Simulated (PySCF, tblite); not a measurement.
# C₄H₇Ga: geometry, infrared bands, NMR shifts and spin-spin couplings

What infrared bands, NMR shifts and spin-spin couplings should C₄H₇Ga (`[GaH2][C@@H]1[C@H]2C[C@@H]12`) show?

Computed with tblite 0.8.0 and PySCF 2.14.0, with density-fitted response routines of our own, on a single molecule in the gas phase. Atoms count from 0, in the outputs and in this text.

### Step 1. Starting geometry

12 atoms, charge 0, multiplicity 1; geometry from: force field or distance geometry start.

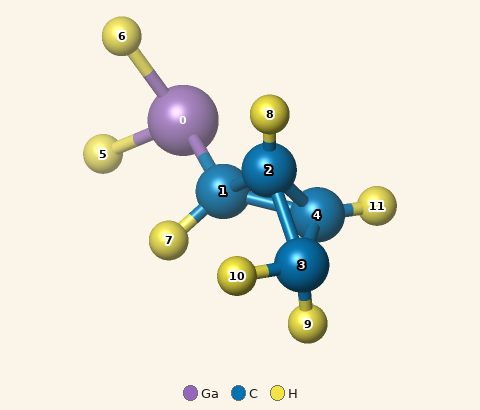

As it starts; gallium purple, carbon blue, hydrogen yellow, atoms numbered.

### Step 2. Relaxing the molecule with GFN2-xTB

Job settings and geometry (Å):

```
{"job": {"kind": "relax", "xc": "GFN2-xTB", "basis": "xTB"}, "charge": 0, "multiplicity": 1}
Ga     2.239600     0.136400    -0.399000
C      0.365400     0.172300     0.059100
C     -0.767200    -0.865100    -0.009900
C     -2.010100     0.078400     0.154700
C     -0.837000     0.196300    -0.865800
H      3.345700     1.168200     0.297200
H      3.010500    -1.162700     0.261900
H      0.351200     0.738300     1.020800
H     -0.762000    -1.883000     0.015000
H     -2.103200     1.124200     0.067700
H     -1.904900    -0.021900     1.247900
H     -0.926800     0.317900    -1.875600
```

Started as:

```console
$ OMP_NUM_THREADS=1 python probes_run.py task.json out
```

The driver reads the jobs from task.json and runs them one after another.

Standard output:

```text
step      E/eV     max force
  0    -354.16899    2.610
  1    -354.53972    1.670
  2    -354.75764    1.625
  3    -354.89282    1.229
  4    -355.08744    1.517
  5    -355.41908    2.124
  6    -355.70540    1.938
  7    -356.19939    2.012
  8    -356.50531    2.101
  9    -356.97669    3.541
 10    -357.24342    4.632
 11    -357.66926    2.247
 12    -358.02723    1.955
 13    -358.39036    2.103
 14    -358.63688    1.503
 15    -358.84570    1.219
 16    -358.95300    0.899
 17    -359.04238    0.878
 18    -359.10252    0.716
 19    -359.12795    0.485
 20    -359.14502    0.293
 21    -359.15219    0.240
 22    -359.15803    0.226
 23    -359.16323    0.218
 24    -359.16830    0.218
 25    -359.17316    0.204
 26    -359.17824    0.261
 27    -359.18474    0.382
 28    -359.19375    0.444
 29    -359.20510    0.407
 30    -359.21817    0.344
 31    -359.23168    0.348
 32    -359.24276    0.331
 33    -359.25008    0.238
 34    -359.25572    0.222
 35    -359.26144    0.284
 36    -359.26734    0.290
 37    -359.27319    0.254
 38    -359.27830    0.206
 39    -359.28306    0.246
 40    -359.28847    0.256
 41    -359.29406    0.217
 42    -359.29838    0.160
 43    -359.30114    0.229
 44    -359.30465    0.222
 45    -359.30875    0.212
 46    -359.31181    0.121
 47    -359.31317    0.086
 48    -359.31420    0.084
 49    -359.31524    0.121
 50    -359.31656    0.126
 51    -359.31778    0.090
 52    -359.31886    0.090
 53    -359.31997    0.084
 54    -359.32120    0.103
 55    -359.32228    0.116
 56    -359.32329    0.106
 57    -359.32453    0.114
 58    -359.32671    0.192
 59    -359.32897    0.196
 60    -359.33119    0.135
 61    -359.33297    0.143
 62    -359.33492    0.185
 63    -359.33729    0.261
 64    -359.34025    0.249
 65    -359.34352    0.165
 66    -359.34766    0.158
 67    -359.35142    0.171
 68    -359.35516    0.194
 69    -359.35695    0.086
 70    -359.35785    0.093
 71    -359.35880    0.087
 72    -359.35965    0.072
 73    -359.36070    0.071
 74    -359.36124    0.059
 75    -359.36157    0.041
 76    -359.36180    0.030
 77    -359.36200    0.032
 78    -359.36218    0.039
 79    -359.36242    0.047
 80    -359.36274    0.046
 81    -359.36306    0.036
 82    -359.36328    0.028
 83    -359.36338    0.023
 84    -359.36346    0.024
 85    -359.36358    0.033
 86    -359.36376    0.044
 87    -359.36399    0.045
 88    -359.36421    0.035
 89    -359.36440    0.037
 90    -359.36461    0.039
 91    -359.36493    0.055
 92    -359.36547    0.069
 93    -359.36618    0.077
 94    -359.36682    0.056
 95    -359.36713    0.022
 96    -359.36723    0.019
 97    -359.36729    0.018
 98    -359.36735    0.016
 99    -359.36741    0.018
100    -359.36744    0.012
101    -359.36747    0.015
102    -359.36749    0.014
103    -359.36751    0.013
104    -359.36753    0.012
105    -359.36757    0.012
106    -359.36761    0.011
107    -359.36762    0.006
```

The steps of the relaxation: (not every step is listed)

| step | energy from step 0 (eV) | largest force (eV/Å) |
| --- | --- | --- |
| 0 | 0.0000 | 2.6095 |
| 1 | -0.3707 | 1.6699 |
| 2 | -0.5886 | 1.6248 |
| 3 | -0.7238 | 1.2290 |
| 4 | -0.9185 | 1.5167 |
| 5 | -1.2501 | 2.1241 |
| 6 | -1.5364 | 1.9378 |
| 7 | -2.0304 | 2.0117 |
| 8 | -2.3363 | 2.1015 |
| 17 | -4.8734 | 0.8785 |
| 26 | -5.0093 | 0.2605 |
| 35 | -5.0924 | 0.2836 |
| 44 | -5.1357 | 0.2220 |
| 53 | -5.1510 | 0.0839 |
| 62 | -5.1659 | 0.1853 |
| 71 | -5.1898 | 0.0870 |
| 80 | -5.1937 | 0.0457 |
| 89 | -5.1954 | 0.0370 |
| 98 | -5.1984 | 0.0159 |
| 102 | -5.1985 | 0.0144 |
| 103 | -5.1985 | 0.0128 |
| 104 | -5.1985 | 0.0118 |
| 105 | -5.1986 | 0.0117 |
| 106 | -5.1986 | 0.0114 |
| 107 | -5.1986 | 0.0060 |

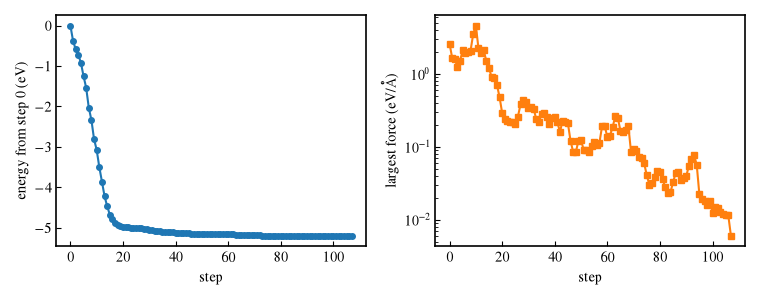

Energy and force, step by step.

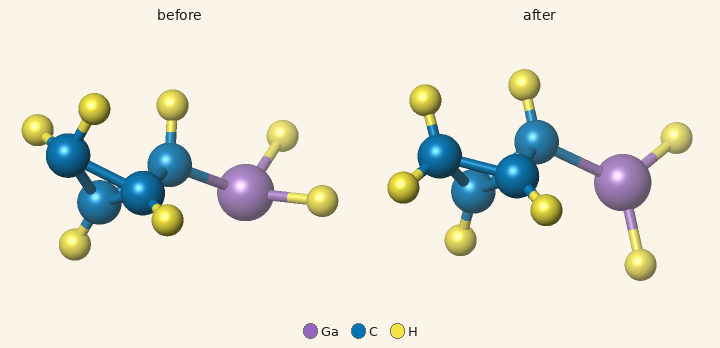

The geometry before (left) and after (right).

Close pairs (by a distance rule), those that changed most:

| bond | before (Å) | after (Å) | change (Å) |
| --- | --- | --- | --- |
| C2–C4 | 1.365 | 1.482 | +0.116 |
| Ga0–H5 | 1.665 | 1.583 | -0.083 |
| Ga0–C1 | 1.930 | 2.009 | +0.079 |
| C2–C3 | 1.569 | 1.495 | -0.074 |
| Ga0–H6 | 1.649 | 1.584 | -0.065 |
| C3–C4 | 1.559 | 1.495 | -0.064 |
| C2–H8 | 1.018 | 1.073 | +0.055 |
| C4–H11 | 1.021 | 1.073 | +0.052 |

The next job starts from the end point, and lists it.

### Step 3. Vibrational analysis with GFN2-xTB

Job settings and geometry (Å):

```
{"job": {"kind": "ir", "xc": "GFN2-xTB", "basis": "xTB"}, "charge": 0, "multiplicity": 1}
Ga     2.264381    -0.025997    -0.041589
C      0.366239     0.412728     0.449284
C     -0.626838    -0.714427     0.319447
C     -1.846141     0.134670     0.152645
C     -0.629741     0.377004    -0.682436
H      3.543506     0.606028     0.643253
H      2.563441    -1.072700    -1.192137
H      0.164356     1.142195     1.243596
H     -0.492002    -1.774871     0.225631
H     -2.712015    -0.308107    -0.327175
H     -2.097017     0.847880     0.930870
H     -0.496970     0.374911    -1.747415
```

Standard output:

```text
mode    cm-1     km/mol
  1     101.6      3.46
  2     117.4      0.00
  3     138.3      0.16
  4     321.2     15.42
  5     366.0    113.09
  6     427.8    215.37
  7     602.2     21.31
  8     690.9    467.66
  9     729.7     15.12
 10     799.7     17.62
 11     901.9      0.45
 12     915.7      1.32
 13     927.7      1.95
 14     966.2     10.28
 15     968.4      8.69
 16    1068.5      0.92
 17    1090.8      3.85
 18    1097.8      3.43
 19    1118.4      1.34
 20    1163.8     48.48
 21    1279.2      6.87
 22    1375.3      2.25
 23    1492.9      6.57
 24    1543.5    323.27
 25    1597.5    794.80
 26    2843.4     55.72
 27    3012.6     40.66
 28    3040.9     53.05
 29    3109.3     22.64
 30    3122.0     19.46
```

Which atoms move in the most intense modes:

| cm⁻¹ | km/mol | atoms |
| --- | --- | --- |
| 366 | 113.1 | H5 38 %, H6 33 % |
| 428 | 215.4 | H6 46 %, H5 43 % |
| 691 | 467.7 | H5 46 %, H6 43 % |
| 1164 | 48.5 | H7 69 %, C1 13 % |
| 1544 | 323.3 | H6 55 %, H5 43 % |
| 1598 | 794.8 | H5 55 %, H6 43 % |
| 2843 | 55.7 | H7 93 % |
| 3041 | 53.0 | H9 92 % |

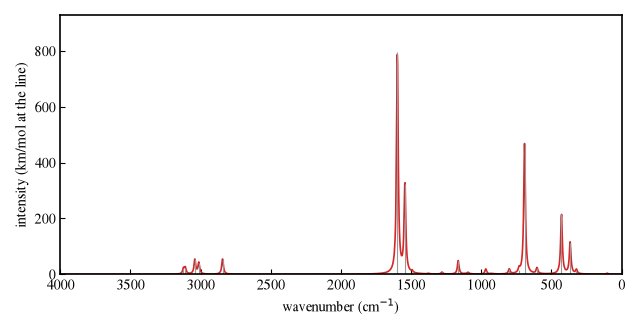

The infrared spectrum from these modes, unscaled. Lines are broadened to a width of 14 cm⁻¹ (Lorentzian).

### Step 4. Nuclear shieldings: PBE0/pcSseg-1

The job, as its differences from that of step 3:

```diff
@@ -1,2 +1,2 @@
-{"job": {"kind": "ir", "xc": "GFN2-xTB", "basis": "xTB"}, "charge": 0, "multiplicity": 1}
+{"job": {"kind": "nmr", "xc": "PBE0", "basis": "pcSseg-1"}, "charge": 0, "multiplicity": 1}
 Ga     2.264381    -0.025997    -0.041589
```

With the program's defaults for keys left out, this is: GIAO PBE0/pcSseg-1 NMR shielding, non-relativistic, gas phase.

Standard output:

```text
coarse grid: 45440 points
cycle   1  E = -2080.6308438538  dE =  1.825e-01  |g| = 9.770e-01  |ddm| = 3.250e+00
cycle   2  E = -2080.5689597199  dE =  6.188e-02  |g| = 1.159e+00  |ddm| = 1.148e+00
cycle   3  E = -2080.7154811033  dE = -1.465e-01  |g| = 8.282e-02  |ddm| = 7.448e-01
cycle   4  E = -2080.7165243017  dE = -1.043e-03  |g| = 3.853e-02  |ddm| = 1.013e-01
cycle   5  E = -2080.7168686365  dE = -3.443e-04  |g| = 4.430e-03  |ddm| = 3.709e-02
cycle   6  E = -2080.7168727527  dE = -4.116e-06  |g| = 1.687e-03  |ddm| = 5.247e-03
final grid: 95728 points
cycle   7  E = -2080.7168053630  dE =  4.273e-07  |g| = 2.192e-03  |ddm| = 4.013e-03
cycle   8  E = -2080.7168044418  dE =  9.212e-07  |g| = 2.927e-03  |ddm| = 4.336e-03
cycle   9  E = -2080.7168065103  dE = -2.068e-06  |g| = 1.312e-04  |ddm| = 2.453e-03
cycle  10  E = -2080.7168065141  dE = -3.848e-09  |g| = 1.532e-05  |ddm| = 1.404e-04
cycle  11  E = -2080.7168065142  dE = -5.457e-11  |g| = 3.677e-06  |ddm| = 2.188e-05
converged SCF energy = -2080.7168065142

GIAO shielding tensors (ppm)
atom      isotropic    diamagn.    paramagn.     s11        s22        s33       span
  0 Ga    1140.303    2636.765   -1496.462    956.083   1043.886   1420.940    464.857
  1 C      143.677     254.592    -110.914     99.600    143.695    187.737     88.137
  2 C      185.743     250.751     -65.008    145.539    201.360    210.331     64.792
  3 C      148.254     254.998    -106.744    132.079    136.789    175.893     43.814
  4 C      185.680     250.773     -65.093    145.398    201.323    210.319     64.921
  5 H       25.052      27.016      -1.964     19.493     21.170     34.491     14.998
  6 H       25.396      27.666      -2.269     21.038     21.374     33.776     12.738
  7 H       30.889      31.308      -0.419     24.310     29.480     38.876     14.566
  8 H       29.880      31.926      -2.046     23.045     27.419     39.176     16.131
  9 H       30.029      30.360      -0.332     24.240     25.152     40.694     16.454
 10 H       31.141      30.919       0.222     25.444     28.561     39.418     13.974
 11 H       29.874      31.928      -2.054     23.035     27.427     39.159     16.124
```

Wall time 15 s (1 thread of Intel Xeon Platinum 8488C, shared host); peak memory 0.66 GiB.

The references, computed at this level on geometries of the same kind, shield at (ppm): 1H TMS 31.72, 13C TMS 186.9. Their shielding less the atom's gives the shift. The references are single molecules in the gas phase. Atoms listed in one row are averaged.

| atoms | environment | σ (ppm) | δ (ppm) |
| --- | --- | --- | --- |
| C1 | three-membered-ring carbon | 143.7 | 43.2 |
| C3 | three-membered-ring carbon | 148.3 | 38.7 |
| C2, C4 | three-membered-ring carbon | 185.7 | 1.2 |
| H5, H6 | hydrogen on a Ga bonded to C | 25.22 | 6.49 |
| H8, H11 | hydrogen on a three-membered-ring carbon | 29.88 | 1.84 |
| H9 | hydrogen on a three-membered-ring carbon | 30.03 | 1.69 |
| H7 | hydrogen on a three-membered-ring carbon | 30.89 | 0.83 |
| H10 | hydrogen on a three-membered-ring carbon | 31.14 | 0.58 |
| Ga0 | Ga bonded to C, 2 H | 1140 | – |

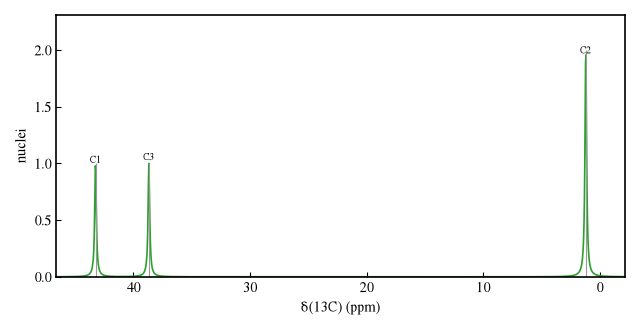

13C lines at the computed shifts, without couplings. Lines are broadened to a width of 0.17 ppm (Lorentzian).

The run also stored atomic charges by several schemes (e):

| atoms | Mulliken | IAO | Hirshfeld | ESP fit |
| --- | --- | --- | --- | --- |
| Ga0 | 0.56 | 0.53 | 0.43 | 0.81 |
| C1 | -0.51 | -0.39 | -0.16 | -0.50 |
| C2, C4 | -0.14 | -0.15 | -0.07 | -0.05 |
| C3 | -0.13 | -0.27 | -0.08 | -0.41 |

Mulliken charges:

| atom | value (e) |
| --- | --- |
| Ga0 | 0.56 |
| C1 | -0.51 |
| C2 | -0.14 |
| C3 | -0.13 |
| C4 | -0.14 |
| H5 | -0.10 |
| H6 | -0.10 |
| H7 | 0.13 |
| H8 | 0.10 |
| H9 | 0.12 |
| H10 | 0.12 |
| H11 | 0.11 |

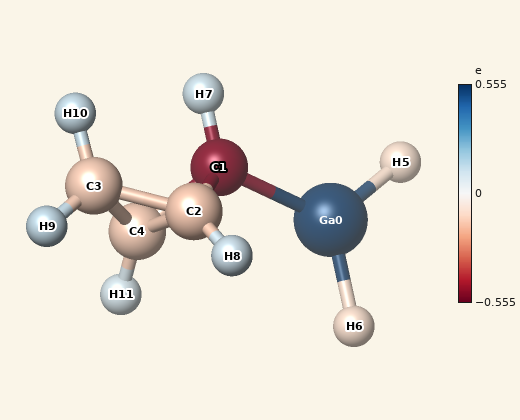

Mulliken charges, as colours on the atoms.

Mayer bond orders: Ga0–C1 0.80, C1–C2 0.93, C2–C3 0.98, C3–C4 0.98, C4–C1 0.93, C4–C2 0.82.

Ring of atoms C1, C2, C4: NICS(0) -46.9, NICS(1) -10.5, NICS(1)zz -22.4 ppm (means of both faces; NICS(1) differs between them: -14.0 and -7.1).

In rings of three or four atoms NICS is ruled by the nearby σ bonds, so it says little on aromaticity.

Ring of atoms C2, C3, C4: NICS(0) -46.7, NICS(1) -11.2, NICS(1)zz -22.5 ppm (means of both faces; NICS(1) differs between them: -14.4 and -7.9).

In rings of three or four atoms NICS is ruled by the nearby σ bonds, so it says little on aromaticity.

### Step 5. J couplings: B3LYP/pcSseg-1+pcJ-1

The job, as its differences from that of step 4:

```diff
@@ -1,2 +1,2 @@
-{"job": {"kind": "nmr", "xc": "PBE0", "basis": "pcSseg-1"}, "charge": 0, "multiplicity": 1}
+{"job": {"kind": "j", "xc": "B3LYP", "basis": "pcJ-1"}, "charge": 0, "multiplicity": 1}
 Ga     2.264381    -0.025997    -0.041589
```

Method: B3LYP/pcJ-1 Ga:pcSseg-1 indirect spin-spin coupling, non-relativistic, gas phase.

Standard output:

```text
coarse grid: 45440 points
cycle   1  E = -2081.1389568757  dE =  1.383e-01  |g| = 1.075e+00  |ddm| = 3.035e+00
cycle   2  E = -2081.0290787003  dE =  1.099e-01  |g| = 1.355e+00  |ddm| = 1.343e+00
cycle   3  E = -2081.2435424246  dE = -2.145e-01  |g| = 1.141e-01  |ddm| = 9.229e-01
cycle   4  E = -2081.2458366289  dE = -2.294e-03  |g| = 6.046e-02  |ddm| = 1.514e-01
cycle   5  E = -2081.2466440221  dE = -8.074e-04  |g| = 7.149e-03  |ddm| = 5.446e-02
cycle   6  E = -2081.2466542417  dE = -1.022e-05  |g| = 3.119e-03  |ddm| = 8.839e-03
cycle   7  E = -2081.2466564608  dE = -2.219e-06  |g| = 3.951e-04  |ddm| = 2.661e-03
final grid: 95728 points
cycle   8  E = -2081.2465719852  dE = -4.718e-08  |g| = 4.916e-04  |ddm| = 2.240e-03
cycle   9  E = -2081.2465719276  dE =  5.762e-08  |g| = 7.046e-04  |ddm| = 9.588e-04
cycle  10  E = -2081.2465720415  dE = -1.139e-07  |g| = 4.509e-05  |ddm| = 5.498e-04
cycle  11  E = -2081.2465720420  dE = -4.793e-10  |g| = 1.328e-05  |ddm| = 6.245e-05
converged SCF energy = -2081.2465720420

Indirect spin-spin couplings (Hz)
  i      j    bonds     total        FC       PSO       DSO        SD
  1 C    2 C    1     17.409    18.588    -1.460     0.281         -
  1 C    3 C    2     -0.458    -0.163    -0.317     0.022         -
  1 C    4 C    1     17.257    18.435    -1.459     0.281         -
  1 C    5 H    2     28.944    29.802    -0.089    -0.768         -
  1 C    6 H    2     21.260    21.997    -0.039    -0.697         -
  1 C    7 H    1    178.461   176.780     0.387     1.294         -
  1 C    8 H    2      7.259     7.111     0.414    -0.266         -
  1 C    9 H    3     15.447    15.423     0.547    -0.524         -
  1 C   10 H    3      8.405     8.242     0.029     0.133         -
  1 C   11 H    2      7.231     7.082     0.413    -0.265         -
  2 C    3 C    1     22.197    23.488    -1.503     0.212         -
  2 C    4 C    1    -10.341    -9.261    -1.303     0.223         -
  2 C    5 H    3      1.664     2.108     0.194    -0.638         -
  2 C    6 H    3     -0.065    -0.032     0.025    -0.058         -
  2 C    7 H    2     -0.349    -0.713     0.485    -0.122         -
  2 C    8 H    1    221.343   220.321    -0.080     1.102         -
  2 C    9 H    2     -2.134    -2.098     0.216    -0.253         -
  2 C   10 H    2     -0.187    -0.432     0.516    -0.271         -
  2 C   11 H    2     -3.559    -3.688     0.569    -0.440         -
  3 C    4 C    1     22.201    23.493    -1.505     0.212         -
  3 C    5 H    4      4.724     4.921     0.252    -0.449         -
  3 C    7 H    3     10.231    10.150    -0.021     0.102         -
  3 C    8 H    2      5.509     5.528     0.428    -0.447         -
  3 C    9 H    1    154.491   153.026     0.660     0.804         -
  3 C   10 H    1    176.799   175.568     0.365     0.866         -
  3 C   11 H    2      5.513     5.532     0.428    -0.447         -
  4 C    5 H    3      1.669     2.113     0.194    -0.639         -
  4 C    6 H    3     -0.028     0.003     0.024    -0.056         -
  4 C    7 H    2     -0.373    -0.736     0.485    -0.121         -
  4 C    8 H    2     -3.560    -3.688     0.569    -0.440         -
  4 C    9 H    2     -2.137    -2.100     0.215    -0.252         -
  4 C   10 H    2     -0.179    -0.424     0.516    -0.271         -
  4 C   11 H    1    221.394   220.372    -0.081     1.103         -
  5 H    6 H    2     45.579    49.202     1.030    -4.654         -
  5 H    7 H    3     -2.568    -1.785     0.210    -0.993         -
  5 H    8 H    4     -1.085     0.517     0.692    -2.294         -
  5 H    9 H    5      1.110     1.815     0.887    -1.592         -
  5 H   10 H    5     -0.794    -0.182     0.570    -1.182         -
  5 H   11 H    4     -1.082     0.526     0.693    -2.301         -
  6 H    7 H    3      7.803     9.896     1.395    -3.488         -
  6 H    9 H    5      0.806     0.955     0.651    -0.799         -
  7 H    8 H    3      0.857     0.616     2.546    -2.305         -
  7 H   10 H    4      1.692     1.339    -1.616     1.969         -
  7 H   11 H    3      0.849     0.608     2.544    -2.302         -
  8 H    9 H    3      2.389     2.388     0.810    -0.809         -
  8 H   10 H    3      0.129     0.029     2.602    -2.501         -
  8 H   11 H    3      9.438     9.370     1.310    -1.241         -
  9 H   10 H    2     -1.165    -1.375     3.110    -2.900         -
  9 H   11 H    3      2.386     2.384     0.811    -0.810         -
 10 H   11 H    3      0.130     0.029     2.601    -2.501         -
```

Wall time 29 s (1 thread of Intel Xeon Platinum 8488C, shared host); peak memory 0.91 GiB.

A choice of the couplings up to four bonds, sorted by the number of bonds, with means over like pairs; isotopes 13C, 1H:

| pair | bonds | J (Hz) | Fermi contact (Hz) | dihedral (°) |
| --- | --- | --- | --- | --- |
| C2–H8 | 1 | 221.4 | 220.3 | – |
| C1–H7 | 1 | 178.5 | 176.8 | – |
| C3–H10 | 1 | 176.8 | 175.6 | – |
| C3–H9 | 1 | 154.5 | 153.0 | – |
| C2–C3 | 1 | 22.2 | 23.5 | – |
| C1–C2 | 1 | 17.3 | 18.5 | – |
| C2–C4 | 1 | -10.3 | -9.3 | – |
| H5–H6 | 2 | 45.6 | 49.2 | – |
| C1–H5 | 2 | 25.1 | 25.9 | – |
| C1–H8 | 2 | 7.2 | 7.1 | – |
| C3–H8 | 2 | 5.5 | 5.5 | – |
| C2–H11 | 2 | -3.6 | -3.7 | – |
| C2–H9 | 2 | -2.1 | -2.1 | – |
| H9–H10 | 2 | -1.2 | -1.4 | – |
| C1–H9 | 3 | 15.4 | 15.4 | – |
| C3–H7 | 3 | 10.2 | 10.2 | – |
| H8–H11 | 3 | 9.4 | 9.4 | 0 |
| C1–H10 | 3 | 8.4 | 8.2 | – |
| H5–H7 | 3 | 2.6 | 4.1 | – |
| H8–H9 | 3 | 2.4 | 2.4 | -14 |
| C3–H5 | 4 | 2.4 | 2.5 | – |
| H7–H10 | 4 | 1.7 | 1.3 | – |

The spin-dipole term was not solved, so all couplings lack that part.

The response was solved for the nuclei of C, H alone, so couplings that need other nuclei can be missing.

Quadrupole couplings from the field gradients of the same density:

| atom | isotope | eQq/h (MHz) | η |
| --- | --- | --- | --- |
| Ga0 | 69Ga | 163.6 | 0.03 |

Joined with the shifts from before (PBE0/pcSseg-1, unscaled), the couplings predict the line list below for 300 MHz. Couplings to quadrupolar nuclei are left out.

1H NMR δ 6.49 (br, 2H), 1.84 (d, J = 2.4 Hz, 2H), 1.69 (tq, J = 2.4, 1.0 Hz, 1H), 0.83 (td, J = 2.6, 1.7 Hz, 1H), 0.58 (t, J = 1.4 Hz, 1H). The letters are first-order; like nuclei with unlike couplings give more lines.

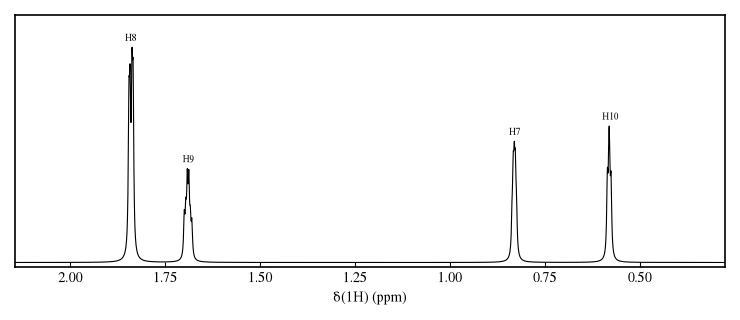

Simulated proton spectrum at 300 MHz, by exact diagonalisation of each spin system; lines 1.2 Hz wide, exchangeable protons uncoupled, protons on B, Al or Ga left out.

### Step 6. What came out

| quantity | value |
| --- | --- |
| strongest single infrared mode (GFN2-xTB) | 1598 cm⁻¹, 795 km/mol |
| zero-point energy (GFN2-xTB) | 52.8 kcal/mol |
| 13C shifts against TMS (PBE0/pcSseg-1, means over atoms taken as alike) | 43.2, 38.7, 1.2 ppm |
| 1H shifts against TMS (PBE0/pcSseg-1, means over atoms taken as alike) | 6.49, 1.84, 1.69, 0.83, 0.58 ppm |
| shieldings of Ga (PBE0/pcSseg-1) | Ga0 1140.3 ppm |
| largest coupling of the table (B3LYP/pcSseg-1+pcJ-1) | 1J(C,H) C2–H8, 221.4 Hz |

What this shows: The optimisation took 107 steps and gained 5.199 eV; among the close pairs (by a distance rule), C2–C4 changed most, from 1.365 to 1.482 Å. No mode is imaginary among the 30: a minimum at this level. The strongest single mode, at 1598 cm⁻¹, moves mainly H5 and H6. Unscaled tight-binding wavenumbers are off by several per cent, some by more. Its intensities can rank the bands wrongly. At PBE0/pcSseg-1: Shielding is most anisotropic at Ga0 (span 465 ppm, paramagnetic term -1496 ppm). In the run at B3LYP/pcSseg-1+pcJ-1, the largest coupling of the table is C2–H8 (mean over like pairs), 221.4 Hz, of which the Fermi-contact term gives 220.3 Hz. Couplings across rotatable bonds belong to this one conformer; where others are populated, the observed values are averages. Spin-orbit coupling is left out, which matters for shieldings and couplings at and beside the heavy atoms.
